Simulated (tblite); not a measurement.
**Run report: C4H6Si, geometry relaxation**

- system: C4H6Si
- method: GFN2-xTB geometry optimisation, gas phase (tblite 0.8.0)

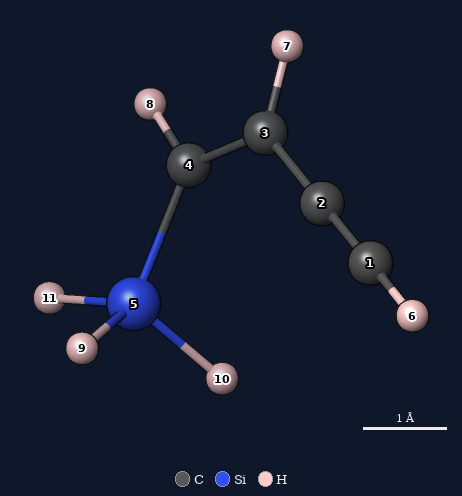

Figure 1. The starting structure (ball-and-stick view, seen at a tilt; atoms are numbered from 1 in the order of the input). Bond lengths as drawn: C–C 1.22 to 1.41 Å, C–H 1.05 to 1.09 Å, C–Si 1.84 Å and H–Si 1.48 to 1.49 Å.

## Input
```
{"job": {"xc": "GFN2-xTB", "basis": "xTB", "kind": "relax"}, "charge": 0, "multiplicity": 1}
C      2.534900    -0.597500    -0.029300
C      1.636100     0.220600    -0.036100
C      0.608500     1.180000    -0.020700
C     -0.709200     0.897600    -0.011500
Si    -1.531300    -0.746100     0.035100
H      3.305900    -1.315600    -0.032900
H      0.905600     2.230400    -0.044400
H     -1.413300     1.714300     0.000900
H     -1.143200    -1.504500     1.247000
H     -1.184800    -1.531600    -1.177300
H     -3.003600    -0.545000     0.043300
```

The first line tells a small driver script what to run in tblite; the rest is the geometry in Å.

Run as:
```bash
OMP_NUM_THREADS=1 python <driver script> task.json out
```

## Output
```
step      E/eV     max force
  0    -360.19131    1.428
  1    -360.18963    3.287
  2    -360.23386    0.913
  3    -360.24164    0.659
  4    -360.24776    0.273
  5    -360.25436    0.228
  6    -360.25757    0.209
  7    -360.25995    0.121
  8    -360.26121    0.116
  9    -360.26240    0.121
 10    -360.26357    0.106
 11    -360.26459    0.090
 12    -360.26524    0.063
 13    -360.26561    0.045
 14    -360.26587    0.048
 15    -360.26616    0.047
 16    -360.26647    0.050
 17    -360.26677    0.047
 18    -360.26704    0.052
 19    -360.26734    0.055
 20    -360.26767    0.050
 21    -360.26796    0.059
 22    -360.26819    0.055
 23    -360.26842    0.050
 24    -360.26875    0.063
 25    -360.26920    0.085
 26    -360.26963    0.068
 27    -360.26987    0.039
 28    -360.26987    0.039
 29    -360.26995    0.040
 30    -360.27023    0.127
 31    -360.27035    0.126
 32    -360.27048    0.051
 33    -360.27060    0.030
 34    -360.27071    0.052
 35    -360.27083    0.051
 36    -360.27094    0.033
 37    -360.27102    0.027
 38    -360.27110    0.029
 39    -360.27120    0.042
 40    -360.27131    0.038
 41    -360.27139    0.023
 42    -360.27144    0.020
 43    -360.27147    0.021
 44    -360.27152    0.021
 45    -360.27157    0.024
 46    -360.27162    0.027
 47    -360.27167    0.030
 48    -360.27173    0.028
 49    -360.27179    0.022
 50    -360.27184    0.020
 51    -360.27188    0.023
 52    -360.27192    0.022
 53    -360.27197    0.022
 54    -360.27204    0.030
 55    -360.27213    0.030
 56    -360.27222    0.023
 57    -360.27226    0.018
 58    -360.27228    0.012
 59    -360.27229    0.011
 60    -360.27230    0.013
 61    -360.27232    0.011
 62    -360.27232    0.008
 63    -360.27233    0.005
 64    -360.27233    0.005
 65    -360.27233    0.007
 66    -360.27233    0.004
```

## Trajectory as extended XYZ (Å, eV, eV/Å), 10 of the 12 frames kept, from step=0 to step=66
```
11
Properties=species:S:1:pos:R:3:forces:R:3 step=0 energy=-360.19131
C     2.5349   -0.5975   -0.0293   -0.9230   0.8210  -0.0170
C     1.6361    0.2206   -0.0361    0.8770  -0.8560   0.0610
C     0.6085    1.1800   -0.0207   -0.7150   0.2200  -0.1070
C    -0.7092    0.8976   -0.0115    0.7490   0.5670   0.0820
Si   -1.5313   -0.7461    0.0351   -0.4430  -1.3550  -0.0840
H     3.3059   -1.3156   -0.0329   -0.1300   0.1430  -0.0050
H     0.9056    2.2304   -0.0444    0.2240  -0.2460   0.0270
H    -1.4133    1.7143    0.0009    0.1410   0.3860  -0.0300
H    -1.1432   -1.5045    1.2470   -0.0600   0.1510  -0.2320
H    -1.1848   -1.5316   -1.1773   -0.0510   0.1620   0.2840
H    -3.0036   -0.5450    0.0433    0.3320   0.0070   0.0210
11
Properties=species:S:1:pos:R:3:forces:R:3 step=6 energy=-360.25757
C     2.5163   -0.5841   -0.0309    0.0280  -0.0520  -0.0050
C     1.6230    0.2193   -0.0307   -0.1800   0.0150  -0.0040
C     0.5905    1.1806   -0.0292    0.1790   0.0550   0.0290
C    -0.7132    0.8989   -0.0023   -0.1710   0.1200  -0.0110
Si   -1.5390   -0.7910    0.0308    0.0830   0.1010   0.0020
H     3.2886   -1.2956   -0.0331   -0.0140   0.0400   0.0020
H     0.9377    2.2140   -0.0429    0.0000  -0.1140  -0.0120
H    -1.3885    1.7486   -0.0022    0.0380   0.0090   0.0010
H    -1.1438   -1.5058    1.2409    0.0290  -0.0740   0.0360
H    -1.1829   -1.5362   -1.1721    0.0400  -0.0840  -0.0470
H    -2.9832   -0.5461    0.0459   -0.0330  -0.0170   0.0080
11
Properties=species:S:1:pos:R:3:forces:R:3 step=12 energy=-360.26524
C     2.5045   -0.5850   -0.0323   -0.0060  -0.0210   0.0040
C     1.5920    0.1969   -0.0295   -0.0070   0.0290   0.0120
C     0.5856    1.1811   -0.0237   -0.0350   0.0000  -0.0350
C    -0.7248    0.9232   -0.0038   -0.0430  -0.0190   0.0140
Si   -1.5242   -0.7831    0.0290   -0.0210   0.0150   0.0070
H     3.2855   -1.2849   -0.0330    0.0000  -0.0230  -0.0050
H     0.9561    2.2025   -0.0457    0.0240  -0.0130   0.0130
H    -1.3895    1.7799   -0.0026    0.0060  -0.0200  -0.0040
H    -1.1349   -1.5203    1.2356    0.0290   0.0340  -0.0440
H    -1.1701   -1.5521   -1.1684    0.0290   0.0360   0.0400
H    -2.9747   -0.5555    0.0485    0.0230  -0.0180  -0.0020
11
Properties=species:S:1:pos:R:3:forces:R:3 step=24 energy=-360.26875
C     2.4791   -0.6021   -0.0307   -0.0260   0.0120  -0.0020
C     1.5714    0.1867   -0.0288    0.0300  -0.0020   0.0120
C     0.5735    1.1819   -0.0243    0.0240  -0.0250  -0.0200
C    -0.7392    0.9342   -0.0037    0.0560   0.0290   0.0070
Si   -1.5211   -0.7770    0.0306    0.0420   0.0180  -0.0090
H     3.2608   -1.3036   -0.0340   -0.0540   0.0120   0.0000
H     0.9628    2.1973   -0.0445   -0.0290  -0.0250   0.0050
H    -1.3968    1.7941   -0.0053   -0.0350   0.0110   0.0020
H    -1.0878   -1.4983    1.2288   -0.0110  -0.0020   0.0100
H    -1.1225   -1.5266   -1.1624   -0.0120  -0.0050  -0.0070
H    -2.9748   -0.5840    0.0484    0.0160  -0.0220   0.0020
11
Properties=species:S:1:pos:R:3:forces:R:3 step=30 energy=-360.27023
C     2.4629   -0.6118   -0.0310   -0.1000   0.0790   0.0010
C     1.5645    0.1877   -0.0269    0.0640  -0.0480  -0.0010
C     0.5719    1.1862   -0.0253    0.0290   0.0650  -0.0020
C    -0.7405    0.9436   -0.0034   -0.0730   0.0000   0.0010
Si   -1.5076   -0.7754    0.0298    0.0230   0.0240   0.0050
H     3.2346   -1.3208   -0.0338    0.0180  -0.0440   0.0010
H     0.9612    2.2010   -0.0444    0.0010  -0.0060   0.0010
H    -1.4037    1.8023   -0.0055    0.0370  -0.0480   0.0010
H    -1.0695   -1.4868    1.2333   -0.0070  -0.0050  -0.0160
H    -1.1040   -1.5157   -1.1679   -0.0050  -0.0100   0.0110
H    -2.9643   -0.6075    0.0489    0.0130  -0.0060   0.0000
11
Properties=species:S:1:pos:R:3:forces:R:3 step=36 energy=-360.27094
C     2.4560   -0.6127   -0.0304   -0.0160   0.0110  -0.0010
C     1.5668    0.1962   -0.0274    0.0160  -0.0220  -0.0020
C     0.5741    1.1951   -0.0258    0.0100  -0.0060   0.0010
C    -0.7377    0.9445   -0.0038    0.0120   0.0080   0.0030
Si   -1.5029   -0.7739    0.0296    0.0040  -0.0160  -0.0030
H     3.2245   -1.3273   -0.0334   -0.0190  -0.0060   0.0020
H     0.9658    2.2085   -0.0443   -0.0320   0.0090   0.0000
H    -1.4053    1.7970   -0.0045   -0.0010   0.0200  -0.0020
H    -1.0707   -1.4923    1.2295    0.0100  -0.0030   0.0120
H    -1.1054   -1.5222   -1.1641    0.0090  -0.0030  -0.0110
H    -2.9598   -0.6103    0.0489    0.0070   0.0090   0.0000
11
Properties=species:S:1:pos:R:3:forces:R:3 step=42 energy=-360.27144
C     2.4492   -0.6151   -0.0305   -0.0130   0.0020   0.0000
C     1.5681    0.2024   -0.0284    0.0090   0.0020   0.0030
C     0.5755    1.2015   -0.0259   -0.0030  -0.0050  -0.0010
C    -0.7352    0.9457   -0.0031   -0.0070  -0.0070  -0.0030
Si   -1.4948   -0.7766    0.0291   -0.0040  -0.0030   0.0000
H     3.2092   -1.3385   -0.0324   -0.0090  -0.0010   0.0000
H     0.9569    2.2187   -0.0442    0.0080  -0.0100   0.0000
H    -1.4037    1.7981   -0.0043   -0.0090  -0.0060   0.0020
H    -1.0664   -1.4970    1.2305    0.0110   0.0110  -0.0070
H    -1.1018   -1.5281   -1.1654    0.0110   0.0140   0.0080
H    -2.9516   -0.6084    0.0486    0.0060   0.0010  -0.0010
11
Properties=species:S:1:pos:R:3:forces:R:3 step=54 energy=-360.27204
C     2.4298   -0.6254   -0.0301   -0.0120   0.0100   0.0000
C     1.5609    0.2054   -0.0283    0.0090   0.0000   0.0030
C     0.5721    1.2093   -0.0259    0.0090  -0.0150  -0.0010
C    -0.7382    0.9500   -0.0031    0.0160   0.0140  -0.0040
Si   -1.4841   -0.7773    0.0292    0.0090   0.0140  -0.0010
H     3.1827   -1.3569   -0.0318   -0.0210   0.0150   0.0000
H     0.9567    2.2258   -0.0445   -0.0120  -0.0270   0.0010
H    -1.4133    1.7968   -0.0043    0.0060   0.0120   0.0020
H    -1.0427   -1.4898    1.2295    0.0000  -0.0050   0.0060
H    -1.0779   -1.5203   -1.1652    0.0000  -0.0030  -0.0040
H    -2.9408   -0.6149    0.0485   -0.0030  -0.0150   0.0000
11
Properties=species:S:1:pos:R:3:forces:R:3 step=60 energy=-360.27230
C     2.4180   -0.6305   -0.0297    0.0000   0.0020  -0.0010
C     1.5552    0.2062   -0.0278    0.0060  -0.0030   0.0000
C     0.5704    1.2126   -0.0260    0.0010   0.0020   0.0000
C    -0.7400    0.9562   -0.0034    0.0000  -0.0040  -0.0010
Si   -1.4761   -0.7751    0.0291   -0.0090  -0.0100   0.0000
H     3.1662   -1.3658   -0.0317    0.0010  -0.0040   0.0000
H     0.9575    2.2270   -0.0447    0.0000   0.0080   0.0000
H    -1.4145    1.8034   -0.0044    0.0010   0.0050   0.0000
H    -1.0309   -1.4865    1.2296    0.0000   0.0050  -0.0050
H    -1.0656   -1.5165   -1.1657   -0.0010   0.0060   0.0060
H    -2.9347   -0.6283    0.0487    0.0020  -0.0050   0.0000
11
Properties=species:S:1:pos:R:3:forces:R:3 step=66 energy=-360.27233
C     2.4168   -0.6314   -0.0299    0.0020  -0.0020   0.0000
C     1.5553    0.2066   -0.0277   -0.0020   0.0030   0.0000
C     0.5705    1.2133   -0.0260   -0.0010   0.0010   0.0000
C    -0.7401    0.9567   -0.0035   -0.0010   0.0000   0.0000
Si   -1.4763   -0.7750    0.0291    0.0020   0.0030   0.0000
H     3.1634   -1.3683   -0.0315    0.0010  -0.0010   0.0000
H     0.9568    2.2282   -0.0447    0.0010  -0.0010   0.0000
H    -1.4139    1.8047   -0.0043    0.0010  -0.0020   0.0000
H    -1.0287   -1.4849    1.2292    0.0000   0.0000   0.0020
H    -1.0635   -1.5147   -1.1653    0.0000   0.0000  -0.0030
H    -2.9350   -0.6324    0.0487   -0.0020  -0.0010   0.0000
```

## Key numbers

```json
{"quantity": "outcome", "value": "converged"}
{"quantity": "total energy", "value": "−360.2723 eV"}
{"quantity": "hardware", "value": "1 CPU thread, shared host"}
{"quantity": "peak memory", "value": "0.2 GiB"}
```

Run time: the GFN2-xTB geometry optimisation behind this (11 atoms in its input) took 0.31 s on one thread of Arm Neoverse V2. The machine was shared, so the time is rough.
